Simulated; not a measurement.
# Layer-resolved density of states of three layers of Ga₂S₂

The density of states of three layers of Ga₂S₂, projected onto the atoms of each layer (PBE-D3(BJ), 18 × 18 k-points in the plane). Symbols along the top name the layers, the dashed line is the valence edge. The brightest or darkest 1 % of values share one colour.

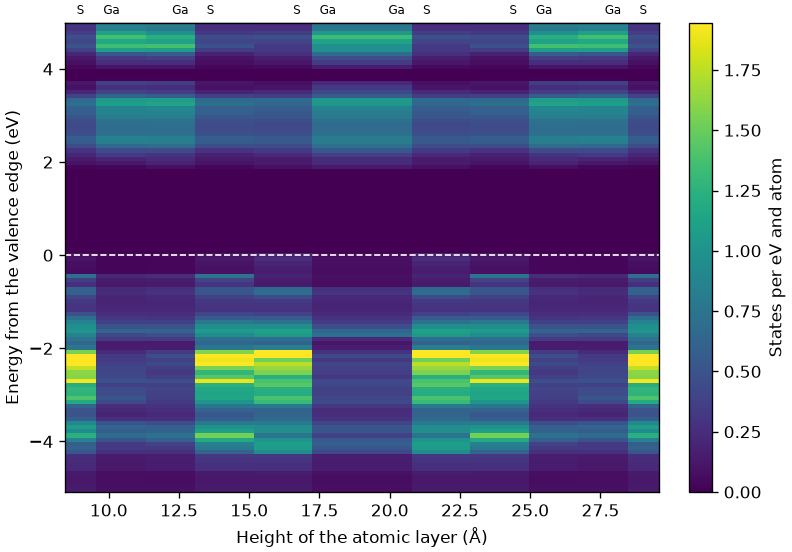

On this mesh of k-points the gap is 1.86 eV, and no layer has states in it. In the top 1 eV of the valence band six of the S layers have the most states per atom (0.30 per eV), in the lowest 1 eV of the conduction band the Ga layers at 12.5, 17.8, 20.2 and 25.5 Å (0.53). Only some of the empty bands were computed, so the map stops below the last of them and may lack states near its top. Whether such a sheet can be made isn't tested here.

Cost of the run (SCF, bands and DOS, PBE-D3(BJ), GaS, 12 atoms, k-mesh 18×18×1, cutoff 420 eV): 1.7 min of wall time on 4 threads of Intel Xeon at 2.50GHz (Skylake/Cascade Lake), shared host.
